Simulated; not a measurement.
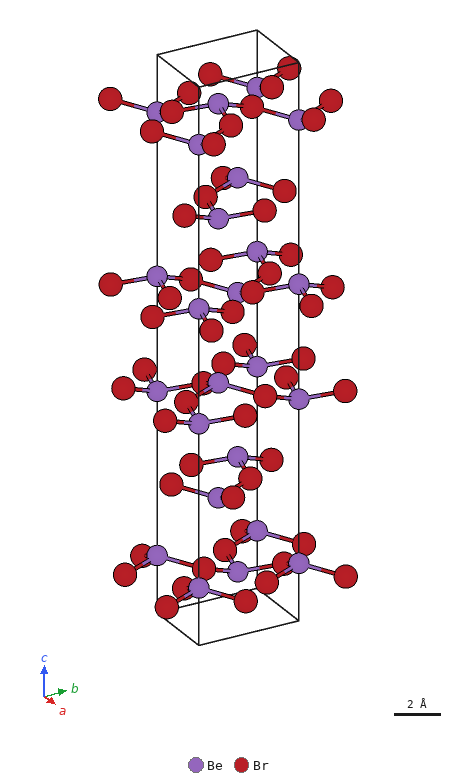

Fig. 1: The structure as given in the input (ball-and-stick view of the cell 3 times as large as that of the calculation, set on its symmetry axes, seen slightly off an axis; bonded neighbours outside the cell are drawn too). Near neighbours in the crystal (not all of them lie inside the picture): Be has 3 Br at 2.16 Å; Br has 2 Be at 2.16 Å.

Single-point calculation, with input and output: Be2Br3

- system: Be2Br3 (10 atoms in the cell)
- method: DFT, PBE, plane waves, PAW, no spin polarisation

The structure was made by swapping elements on the sites of another compound; it need not be a known phase. Some settings of this run were made unusual or wrong on purpose.

Input
```yaml
crystal:
  lattice:
    - [3.1898963055, 1.8416874907, 8.3767100858]
    - [-3.1898963055, 1.8416874907, 8.3767100858]
    - [0.0, -3.6833749813, 8.3767100858]
  atoms:
    - { symbol: Be, position: [0.3970340716, 0.3970340716, 0.3970340716] }
    - { symbol: Be, position: [0.1029659284, 0.1029659284, 0.1029659284] }
    - { symbol: Be, position: [0.6029659284, 0.6029659284, 0.6029659284] }
    - { symbol: Be, position: [0.8970340716, 0.8970340716, 0.8970340716] }
    - { symbol: Br, position: [0.5923285619, 0.9076714381, 0.25] }
    - { symbol: Br, position: [0.25, 0.5923285619, 0.9076714381] }
    - { symbol: Br, position: [0.9076714381, 0.25, 0.5923285619] }
    - { symbol: Br, position: [0.4076714381, 0.0923285619, 0.75] }
    - { symbol: Br, position: [0.75, 0.4076714381, 0.0923285619] }
    - { symbol: Br, position: [0.0923285619, 0.75, 0.4076714381] }
basis:
  ecutwfc: 420
kpoints:
  mp_grid: { grid: [6, 6, 6] }
hamiltonian:
  xc: pbe
scf:
  occupations: { method: gaussian, width: 0.1 }
  convergence: { dr2_threshold: 1.0e-20 }
  max_iter: 60
output:
  forces: true
  eigenvalues: true
  stress: true
```

Command:
```bash
dft run input.yaml --threads 1 --pin off --max-ram 2560MiB --backend cpu --events-out ev --progress --plain --runs-dir out
```

What the program printed
```
basis.fft_grid_basis auto: the FFT boxes are laid along the combinations [[1, 0, -1], [0, 1, -1], [0, 0, 1]] of the cell's own vectors, 6.380, 6.380 and 9.151 Å long. The dense box has 45×45×64 points. Along the cell's own vectors, as sized, it would have 64×64×64, 2.02 times as many. Of the 12 symmetry operations that the crystal satisfies within crystal.symmetry.tolerance (time reversal apart; of a slab, those that keep its plane) the dense box along the cell's own vectors carries 12, and the one as laid loses 10 of those. basis.fft_grid_basis: typed keeps the cell's own vectors: state it where this run's energies or levels are differenced outside the engine with another run's, or held beside a run that keeps those vectors.
Engine: dft, aarch64-unknown-linux-gnu
Pseudopotentials: kind: paw
Pseudopotential: Be, paw, valence charge 2, recommended cutoff 420 eV (normal), Be.paw
Pseudopotential: Br, paw, valence charge 7, recommended cutoff 420 eV (normal), Br.paw
Functional definition: PBE
  parameter kappa = 0.804
  parameter beta = 0.06672455060314922
  exchange = pbe_x(kappa = kappa, mu = beta*pi^2/3)
  correlation = pbe_c(beta = beta)
Crystal: 10 atoms, lattice volume = 295.269 Å³
Basis set: ecut = 420 eV, 5823 PW (Γ), FFT grids on a1−a3, a2−a3, a3, exchange–correlation on 90×90×128 points (8 copies of the dense FFT grid, shifted against one another)
Bands: 35, of which v1, the nominal top of the filled ones, is band 25 counted from 1 (24 counted from 0)
Symmetry: 12 space group operations
Space group: R-3c (ITA 167), of the structure as read, at distance tolerance 6.7e-5 Å
k-points: 32 of 216
Non-local potential: Be, projectors of the file, l = 0: 2, l = 1: 2, l = 2: 1
Non-local potential: Br, projectors of the file, l = 0: 2, l = 1: 2, l = 2: 2
PAW form: soft (Blöchl's): semilocal exchange-correlation on the pseudo side does not see the compensation charge
PAW one-centre angular grid: Be, 110 points (default); XC on 64 Gauss nodes
PAW one-centre angular grid: Br, 110 points (default); XC on 64 Gauss nodes
Initial density: superposition of atomic densities (neutral atoms: chi_scale 0, normalization atom), corrected by the library's trained network
Initial wavefunctions: pseudopotential atomic-orbital guess
Functional: x = pbe(κ = 0.804, μ = 0.2195149727645171), c = pbe(β = 0.06672455060314922)
SCF iter   1: F=—  HF=-17073.398929 eV  |F-HF|=—  |Δ(HF+E_count)|=         —  Δρ=3.62e-3  dr2=9.29e-2  ethr=1.77e-3  ⟨swp⟩=10.8  Hψ=7358  notcnv=0
preconditioner: auto → LDOS  [metal: Δε(μ)=0.006 eV  Ē_g=7.842 eV  σ=0.100 eV  W_gap=0.04  n_scr=34 (ndim 8)  ℏωp=13.3 eV  f_vac=0.034  D(μ)=5.13/eV (n_scr^D=28)  β→1.0]
SCF iter   2: F=—  HF=-17073.380296 eV  |F-HF|=—  |Δ(HF+E_count)|=   1.86e-2  Δρ=2.02e-3  dr2=2.80e-2  ethr=1.86e-4  ⟨swp⟩=2.6  Hψ=2323  notcnv=0  defer=32
SCF iter   3: F=—  HF=-17073.376281 eV  |F-HF|=—  |Δ(HF+E_count)|=   4.02e-3  Δρ=1.20e-3  dr2=7.67e-3  ethr=5.59e-5  ⟨swp⟩=2.0  Hψ=1705  notcnv=0  defer=32
SCF iter   4: F=—  HF=-17073.375023 eV  |F-HF|=—  |Δ(HF+E_count)|=   1.26e-3  Δρ=4.93e-4  dr2=1.32e-3  ethr=1.53e-5  ⟨swp⟩=2.0  Hψ=1701  notcnv=0  defer=32
SCF iter   5: F=—  HF=-17073.374892 eV  |F-HF|=—  |Δ(HF+E_count)|=   1.31e-4  Δρ=1.52e-4  dr2=1.07e-4  ethr=2.65e-6  ⟨swp⟩=2.0  Hψ=1701  notcnv=0  defer=32
SCF iter   6: F=—  HF=-17073.374966 eV  |F-HF|=—  |Δ(HF+E_count)|=   7.45e-5  Δρ=4.58e-5  dr2=1.30e-5  ethr=2.14e-7  ⟨swp⟩=2.2  Hψ=1906  notcnv=0  defer=32
SCF iter   7: F=—  HF=-17073.374975 eV  |F-HF|=—  |Δ(HF+E_count)|=   8.77e-6  Δρ=1.41e-5  dr2=8.70e-7  ethr=2.60e-8  ⟨swp⟩=2.0  Hψ=1708  notcnv=0  defer=32
SCF iter   8: F=—  HF=-17073.374888 eV  |F-HF|=—  |Δ(HF+E_count)|=   8.74e-5  Δρ=2.83e-6  dr2=2.65e-8  ethr=1.74e-9  ⟨swp⟩=2.0  Hψ=1854  notcnv=0  defer=32
SCF iter   9: F=—  HF=-17073.374888 eV  |F-HF|=—  |Δ(HF+E_count)|=   2.77e-8  Δρ=4.58e-7  dr2=6.29e-10  ethr=5.31e-11  ⟨swp⟩=2.0  Hψ=1860  notcnv=0  defer=32
SCF iter  10: F=—  HF=-17073.374888 eV  |F-HF|=—  |Δ(HF+E_count)|=   1.15e-9  Δρ=9.05e-8  dr2=3.12e-11  ethr=1.26e-12  ⟨swp⟩=2.0  Hψ=1777  notcnv=0  defer=32
SCF iter  11: F=—  HF=-17073.374888 eV  |F-HF|=—  |Δ(HF+E_count)|=  8.00e-11  Δρ=1.83e-8  dr2=1.16e-12  ethr=6.23e-14 (applied; sched 1.00e-12)  ⟨swp⟩=2.0  Hψ=1743  notcnv=0  defer=32
SCF iter  12: F=—  HF=-17073.374888 eV  |F-HF|=—  |Δ(HF+E_count)|=  3.64e-12  Δρ=2.38e-9  dr2=1.97e-14  ethr=2.33e-15 (applied; sched 1.00e-12)  ⟨swp⟩=2.4  Hψ=1866  notcnv=0  defer=32
SCF iter  13: F=—  HF=-17073.374888 eV  |F-HF|=—  |Δ(HF+E_count)|=    0.00e0  Δρ=6.24e-10  dr2=1.23e-15  ethr=3.93e-17 (applied; sched 1.00e-12)  ⟨swp⟩=2.6  Hψ=2011  notcnv=0  defer=32
SCF iter  14: F=—  HF=-17073.374888 eV  |F-HF|=—  |Δ(HF+E_count)|=  3.64e-12  Δρ=2.59e-10  dr2=3.77e-16  ethr=2.46e-18 (applied; sched 1.00e-12)  ⟨swp⟩=2.1  Hψ=2146  notcnv=0  defer=32
SCF iter  15: F=—  HF=-17073.374888 eV  |F-HF|=—  |Δ(HF+E_count)|=  1.09e-11  Δρ=7.28e-11  dr2=2.66e-17  ethr=9.19e-19 (applied; sched 1.00e-12)  ⟨swp⟩=2.0  Hψ=1701  notcnv=0  defer=32
SCF iter  16: F=—  HF=-17073.374888 eV  |F-HF|=—  |Δ(HF+E_count)|=  7.28e-12  Δρ=2.33e-11  dr2=2.98e-18  ethr=9.19e-19 (applied; sched 1.00e-12)  ⟨swp⟩=1.0  Hψ=1088  notcnv=0  defer=32
SCF iter  17: F=—  HF=-17073.374888 eV  |F-HF|=—  |Δ(HF+E_count)|=  3.64e-12  Δρ=7.68e-12  dr2=3.58e-19  ethr=9.19e-19 (applied; sched 1.00e-12)  ⟨swp⟩=1.0  Hψ=1088  notcnv=0  defer=32
SCF iter  18: F=—  HF=-17073.374888 eV  |F-HF|=—  |Δ(HF+E_count)|=    0.00e0  Δρ=1.97e-12  dr2=1.44e-20  ethr=9.19e-19 (applied; sched 1.00e-12)  ⟨swp⟩=1.0  Hψ=1088  notcnv=0  defer=32
SCF iter  19: F=-17073.374888 eV  HF=-17073.374888 eV  |F-HF|=1.09e-11  |Δ(HF+E_count)|=  7.28e-12  Δρ=6.16e-13  dr2=1.50e-21  ethr=1.00e-12  ⟨swp⟩=8.9  Hψ=2140  notcnv=0
SCF 1 converged in 19 iterations: F = -17073.374888 eV  dr2 = 1.50e-21
  greatest PAW one-centre occupation: 0.915 electrons in one spin orbital (limit 2), on the Br atom at site 9 (counted from 0), in its partial waves of l = 0
```

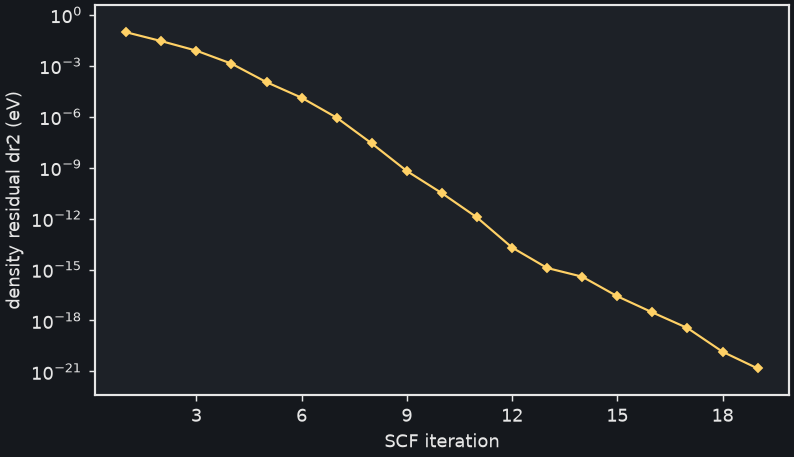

Fig. 2: Convergence of the self-consistent field: density residual dr2 against the SCF iteration. The residual falls at every step.

```
SCF converged after 19 iterations
Free energy (F): -17073.374888 eV
Harris-Foulkes:  -17073.374888 eV  (|F-HF|=1.09e-11)
Internal energy: -17073.349772 eV  (E = F + TS)
E sigma→0 (E₀):  -17073.362330 eV
Entropy (-TS):   -0.025116 eV (-2.512 meV/atom)
Fermi energy:    4.367474 eV
--- Per-component energies (eV) ---
  E_band       = -227.871499
  E_kinetic    = 868.583365
  E_local      = -1736.527456  (includes V_loc(G=0)·N_el)
  E_nonlocal   = 441.064237
  E_hartree    = 483.450578
  E_xc         = -1656.806465
  E_vxc        = -692.458151  (∫ρ·V_xc dr)
  E_paw        = -13718.191229  (= ΣΔE_a)
  E_vpaw       = -75.434647  (= ΣTr[D̂ρ^β])
  E_aug_tail   = -0.000003  (compensation charges beyond the density's cutoff)
  E_ewald      = -1754.922799
  E_smearing   = -0.025116  (= −TS)
  E_closure    = 0.000000  (closes the sum)
  Σ components = -17073.374888   (vs F -17073.374888, Δ=0.00e0)
--- Forces (eV/Å), atoms counted from 1 ---
  atom   1  Be    -0.00000000    -0.00000000    -0.00985667
  atom   2  Be    -0.00000000     0.00000000     0.00985667
  atom   3  Be     0.00000000     0.00000000     0.00985667
  atom   4  Be     0.00000000    -0.00000000    -0.00985667
  atom   5  Br    -0.00553148    -0.00000000     0.00000000
  atom   6  Br     0.00276574    -0.00479040     0.00000000
  atom   7  Br     0.00276574     0.00479040    -0.00000000
  atom   8  Br     0.00553148     0.00000000     0.00000000
  atom   9  Br    -0.00276574     0.00479040    -0.00000000
  atom  10  Br    -0.00276574    -0.00479040     0.00000000
  max |Σ_I F_I| component: 4.05e-18 eV/Å
--- Stress (GPa, compression-positive) ---
        0.038928       0.000000      -0.000000
        0.000000       0.038928      -0.000000
       -0.000000      -0.000000       0.008775
  P = ⅓ Tr σ = 0.0289 GPa (0.289 kbar)
--- Band table (eV; the first three rows and the last of 32) ---
  k-point 0: bands = ["-14.0701", "-14.0071", "-13.4195", "-13.4195", "-13.4188", "-13.4188", "-4.3781", "-4.2986", "-3.3646", "-3.3646", "-3.2681", "-3.2681", "-2.3768", "-2.2454", "-2.1220", "-1.3739", "-1.0877", "-1.0877", "-0.9145", "-0.9145", "-0.4414", "-0.4414", "-0.3800", "-0.3800", "3.2566", "4.5853", "5.5096", "5.5487", "5.8249", "6.4436", "6.4436", "6.6864", "6.7385", "6.7385", "7.6434"]
  k-point 1: bands = ["-14.0276", "-13.9679", "-13.4582", "-13.4514", "-13.4357", "-13.4342", "-4.3654", "-4.3087", "-3.4611", "-3.3634", "-3.1730", "-3.1063", "-2.2763", "-2.0019", "-1.9007", "-1.3480", "-1.2684", "-1.1337", "-1.0671", "-0.9514", "-0.6361", "-0.6354", "-0.5131", "-0.4404", "3.4779", "4.5573", "5.2812", "5.7535", "6.1245", "6.3733", "6.5221", "6.7121", "6.7824", "6.9468", "7.7724"]
  k-point 2: bands = ["-13.9122", "-13.8631", "-13.5662", "-13.5467", "-13.4659", "-13.4642", "-4.3001", "-4.2794", "-3.5356", "-3.4529", "-2.8007", "-2.7862", "-2.0123", "-1.8274", "-1.6840", "-1.5387", "-1.5012", "-1.3122", "-1.1449", "-1.0036", "-0.9802", "-0.8119", "-0.6680", "-0.5901", "3.9538", "4.4862", "5.0435", "5.7698", "6.1588", "6.3461", "6.4232", "6.5743", "6.9915", "7.1270", "7.5816"]
  k-point 31: bands = ["-14.0389", "-14.0389", "-13.4191", "-13.4191", "-13.4191", "-13.4191", "-4.3384", "-4.3384", "-3.3151", "-3.3151", "-3.3151", "-3.3151", "-2.1806", "-2.1806", "-1.9362", "-1.9362", "-1.0044", "-1.0044", "-1.0044", "-1.0044", "-0.4155", "-0.4155", "-0.4155", "-0.4155", "3.9692", "3.9692", "5.4477", "5.4477", "6.3464", "6.3464", "6.6380", "6.6380", "6.6380", "6.6380", "8.5483"]
```

Outcome

```csv
quantity,value
outcome,converged
space group (tolerance 0.01 Å),R-3c (167)
electrons treated,50
free energy,−17073.3749 eV
Fermi energy,4.367 eV
gap on the k-point mesh,none (metallic)
pressure,0.03 GPa
largest force (length of the vector),0.010 eV/Å
hardware,"1 thread of Arm Neoverse V1, 24 GiB of memory available, shared host"
wall time,38 s
peak memory,0.59 GiB
```

The input was spoiled on purpose: an extremely tight threshold (`scf.convergence.dr2_threshold`). The threshold was met all the same, at the cost of more iterations.
